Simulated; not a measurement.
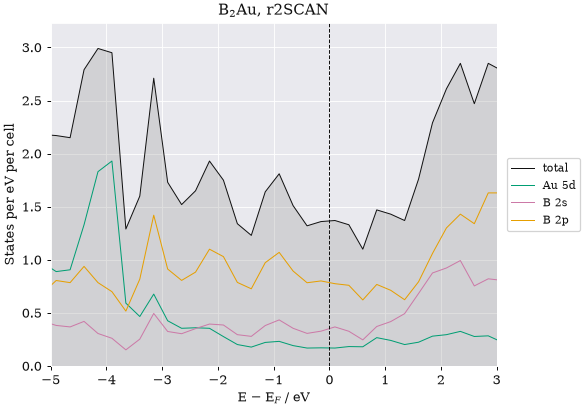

Density of states. Energies are counted from the Fermi level. The partial curves are projected on Löwdin-orthogonalised atomic shells.

The material is B₂Au, space group I4/mcm, 6 atoms in the cell, a structure borrowed from another compound.

Level of theory: DFT with r2SCAN, PAW plane waves, no spin polarisation, 10×10×10 k mesh, 500 eV cutoff, Fermi-Dirac smearing of 0.1 eV.

**Metal or insulator, and how many states lie at the Fermi level?**

It is a metal. The density of states at the Fermi level is about 1.4 per eV and cell (mean within 0.25 eV), or 0.23 per atom.

**What carries the states at the Fermi level?**

By projected weight, the states within 0.3 eV of the Fermi level are B 2p (60 %), B 2s (25 %) and Au 5d (15 %).

The structure was built from a prototype or by substitution, so it need not be a known phase. The atoms aren't at rest in this cell (largest force 2.6 eV/Å), so the relaxed material can differ. The cell is at 122 GPa in this functional. Spin-orbit coupling is left out, which matters for Au.

The run behind this (6 atoms in its input) needed 70 s on one thread (processor not recorded). The program was a development build.
